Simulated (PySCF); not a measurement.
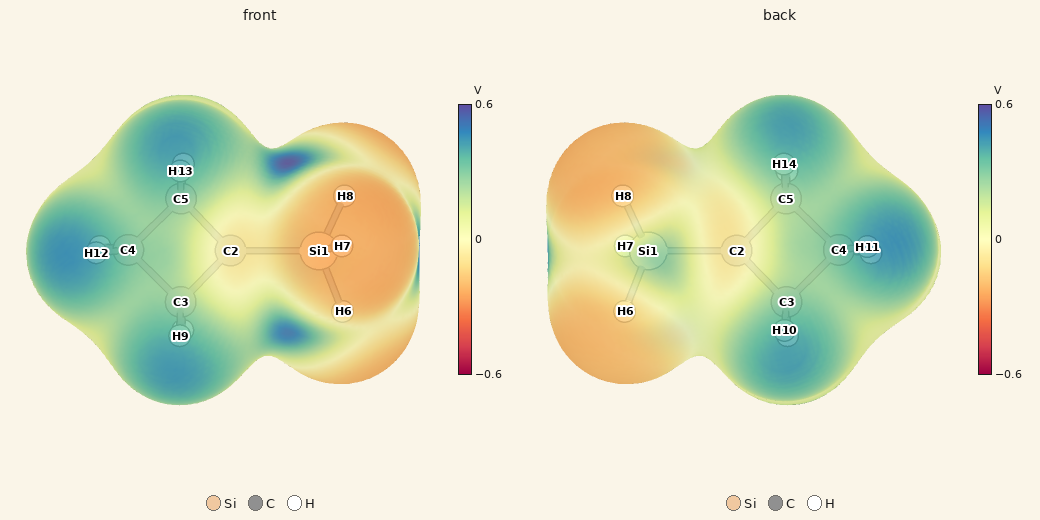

*C$_{4}$H$_{9}$Si (doublet). The molecular electrostatic potential painted on the density surface at 0.001 e/bohr³, seen from the front and from behind; red is negative and blue positive.*

Geometry: GFN2-xTB.

Method: UKS B3LYP, pcH-1 on C H Si, non-relativistic, mean-field spin-orbit, GIAO (PySCF 2.14.0, density-fitted response routines).

Input

```
{"job": {"kind": "epr", "basis": "pcH-1"}, "charge": 0, "multiplicity": 2}
Si     2.101718     0.627313    -0.039442
C      0.335590     0.106435    -0.031222
C     -0.375407    -1.159759    -0.390228
C     -1.703315    -0.507846     0.031296
C     -0.932570     0.769929     0.402956
H      2.832487    -0.222612    -0.982954
H      2.732417     0.495804     1.285674
H      2.189016     2.037643    -0.435048
H     -0.081436    -2.033465     0.197902
H     -0.306467    -1.440899    -1.444335
H     -2.419934    -0.380326    -0.777544
H     -2.199971    -0.995470     0.867673
H     -0.969232     1.041240     1.461459
H     -1.203574     1.661539    -0.168353
```

Launched as:

```sh
OMP_NUM_THREADS=1 python probes_run.py task.json out
```

Describe the electrostatic potential map.

The most negative region (about −0.2 V) lies over H6, H7 and H8, the most positive (about +0.5 V) over Si1.

The PySCF run behind this (14 atoms in its input) needed 39 s of wall time on one thread of Arm Neoverse V1, with a peak memory of 0.86 GiB. The host was shared with other jobs, which can slow a run.
